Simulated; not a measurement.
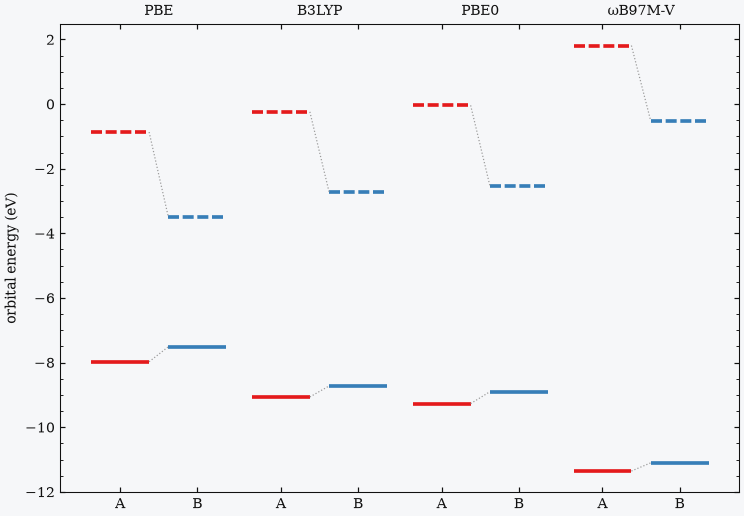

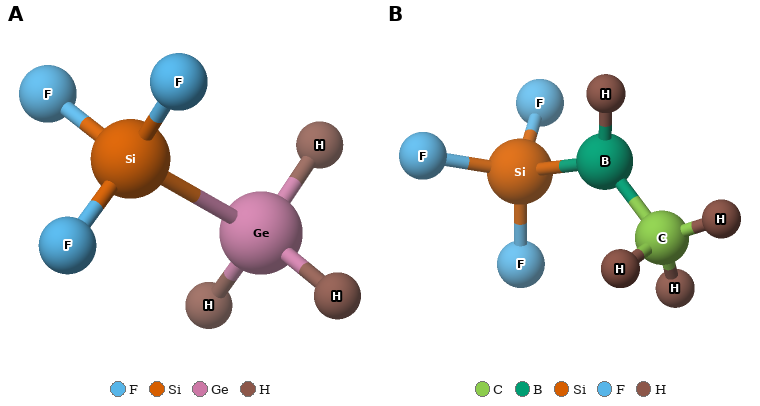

One change: A, GeSiH₃F₃ (SMILES F[Si](F)(F)[GeH3]), becomes B, CH₄BF₃Si (SMILES CB[Si](F)(F)F). GeH₃ on Si is replaced by CH₄B (bound through B). HOMO (solid) and LUMO (dashed) computed in def2-TZVPP at PBE0-D4/def2-TZVP geometries, both minima by their frequencies, gas phase. Empty levels above zero depend strongly on the basis.

> What does the change do to HOMO and LUMO?

PBE: the HOMO rises by 0.47 eV, the LUMO falls by 2.63 eV, and the separation goes from 7.11 to 4.01 eV. B3LYP: the HOMO rises by 0.34 eV, the LUMO falls by 2.49 eV, and the separation goes from 8.82 to 5.99 eV. PBE0: the HOMO rises by 0.37 eV, the LUMO falls by 2.49 eV, and the separation goes from 9.23 to 6.37 eV. ωB97M-V: the HOMO rises by 0.25 eV, the LUMO falls by 2.33 eV, and the separation goes from 13.17 to 10.59 eV.

> Do the functionals agree on the effect?

They agree on the direction for both levels; the HOMO shift lies between 0.25 and 0.47 eV and the LUMO shift between −2.63 and −2.33 eV, while the separations themselves differ by up to 6.6 eV between functionals.
